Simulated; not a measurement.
Atomic calculation for No

- system: atomic nobelium (No) in the configuration [Rn] 5f14 7s1 7f1 (high spin).
- method: scalar-relativistic Kohn-Sham, LDA (Slater exchange, Perdew-Wang correlation), spin-polarised, spherical densities, point nucleus (the in-house radial solver)

### Output
```
1s      1   1.0000       -5526.05045445
2s      1   1.0000       -1076.76928857
2p      1   3.0000        -854.58378466
3s      1   1.0000        -280.47428057
3p      1   3.0000        -220.31058770
3d      1   5.0000        -176.86896458
4s      1   1.0000         -75.57611948
4p      1   3.0000         -56.04902066
4d      1   5.0000         -39.50520557
4f      1   7.0000         -22.97659563
5s      1   1.0000         -17.63822436
5p      1   3.0000         -11.32350438
5d      1   5.0000          -5.59864607
5f      1   7.0000          -0.43427201
6s      1   1.0000          -2.58098455
6p      1   3.0000          -1.16832186
7s      1   1.0000          -0.33800276
7f      1   1.0000          -0.01408291
1s      2   1.0000       -5526.05008669
2s      2   1.0000       -1076.76910211
2p      2   3.0000        -854.58362802
3s      2   1.0000        -280.47425695
3p      2   3.0000        -220.31057789
3d      2   5.0000        -176.86892899
4s      2   1.0000         -75.57598606
4p      2   3.0000         -56.04885247
4d      2   5.0000         -39.50502908
4f      2   7.0000         -22.97647308
5s      2   1.0000         -17.63820299
5p      2   3.0000         -11.32347260
5d      2   5.0000          -5.59846132
5f      2   7.0000          -0.43250438
6s      2   1.0000          -2.57959272
6p      2   3.0000          -1.16322385
7s      2   0.0000          -0.31016935
7f      2   0.0000          -0.01163691
Etot -36574.641277940136
Ekin 45505.36909571001
Encl -94915.48304186892
Eh 13390.218291645464
Exc -554.7456234266836
err 1.3705423216466349e-08
it 16
```

### Orbitals

```
orbital  occupation  energy (eV)  ⟨r⟩ (bohr)  outer maximum (bohr)
  1s up           1    −150371.5     0.01158               0.00660
1s down           1    −150371.5     0.01158               0.00660
  2s up           1     −29300.4     0.04859                0.0407
2s down           1     −29300.4     0.04859                0.0407
  2p up           3     −23254.4     0.04693                0.0361
2p down           3     −23254.4     0.04693                0.0361
  3s up           1      −7632.1      0.1259                 0.116
3s down           1      −7632.1      0.1259                 0.116
  3p up           3      −5995.0      0.1329                 0.122
3p down           3      −5995.0      0.1329                 0.122
  3d up           5      −4812.8      0.1216                 0.100
3d down           5      −4812.8      0.1216                 0.100
  4s up           1      −2056.5      0.2699                 0.258
4s down           1      −2056.5      0.2699                 0.258
  4p up           3      −1525.2      0.2962                 0.282
4p down           3      −1525.2      0.2962                 0.282
  4d up           5      −1075.0      0.3058                 0.284
4d down           5      −1075.0      0.3058                 0.284
  4f up           7     −625.225      0.2946                 0.242
4f down           7     −625.222      0.2946                 0.242
  5s up           1     −479.961      0.5442                 0.522
5s down           1     −479.960      0.5442                 0.522
  5p up           3     −308.128      0.6210                 0.588
5p down           3     −308.127      0.6210                 0.588
  5d up           5     −152.347      0.7161                 0.654
5d down           5     −152.342      0.7160                 0.654
  6s up           1      −70.232       1.203                  1.09
6s down           1      −70.194       1.202                  1.09
  6p up           3      −31.792       1.564                  1.35
6p down           3      −31.653       1.557                  1.35
  5f up           7      −11.817       1.058                 0.786
5f down           7      −11.769       1.053                 0.785
  7s up           1       −9.198       3.366                  2.92
7s down           0       −8.440       3.385                  2.90
  7f up           1       −0.383       28.32                  31.2
7f down           0       −0.317       26.74                  32.4
```

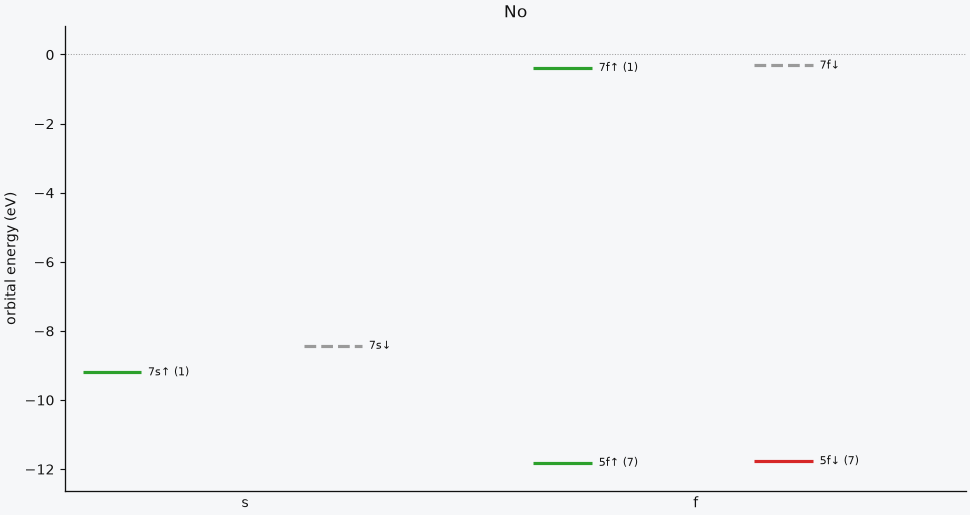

**Figure 1.** The outer levels are drawn by angular momentum (occupations in brackets, up spins at the left of each column and down spins at the right, empty levels dashed). The highest occupied level is 7f up at −0.383 eV. From the top down the occupied levels run 7f up (−0.383 eV), 7s up (−9.20 eV), 5f down (−11.8 eV), 5f up (−11.8 eV). The lowest empty level drawn is 7s down at −8.44 eV. The largest exchange splitting (down less up) among the shells drawn in both spins is that of 7s, 0.757 eV. The order isn't aufbau: the empty 7s down level lies under the highest occupied one.

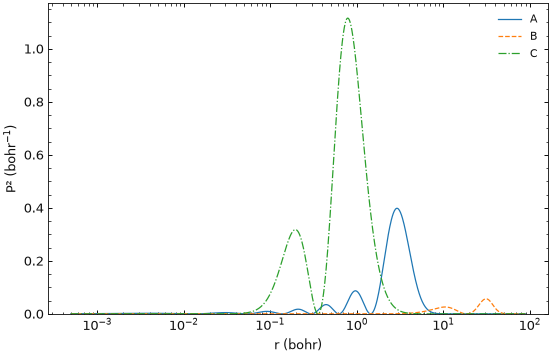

**Figure 2.** The radial probability densities P² of 5f up, 7f up and 7s up. A is 7s up; B is 7f up; C is 5f up. 5f up: outer maximum at 0.786 bohr, ⟨r⟩ = 1.06 bohr, 1 node, eigenvalue −11.8 eV; 7s up: outer maximum at 2.92 bohr, ⟨r⟩ = 3.37 bohr, 6 nodes, eigenvalue −9.20 eV; 7f up: outer maximum at 31.2 bohr, ⟨r⟩ = 28.3 bohr, 3 nodes, eigenvalue −0.383 eV.

### Input file
```
Z 102
configuration [Rn] 5f14 7s1 7f1
relativity scalar-relativistic
functional lda,pw
spin polarised
nucleus point
c 137.035999084
```

Energies in input and log are in hartree, lengths in bohr.

### Summary

- outcome: converged
- total energy: −36574.6413 hartree
- kinetic energy: 45505.3691 hartree
- electron–nucleus energy: −94915.4830 hartree
- Hartree energy: 13390.2183 hartree
- exchange–correlation energy: −554.745623 hartree
- radius at density 0.001 e/bohr³: 4.28 bohr
- SCF iterations: 16
- hardware: 1 CPU thread, shared host

### Notes

This is an excited configuration.

Timing: the run behind this took 0.45 s (wall time) on one thread (processor not recorded).
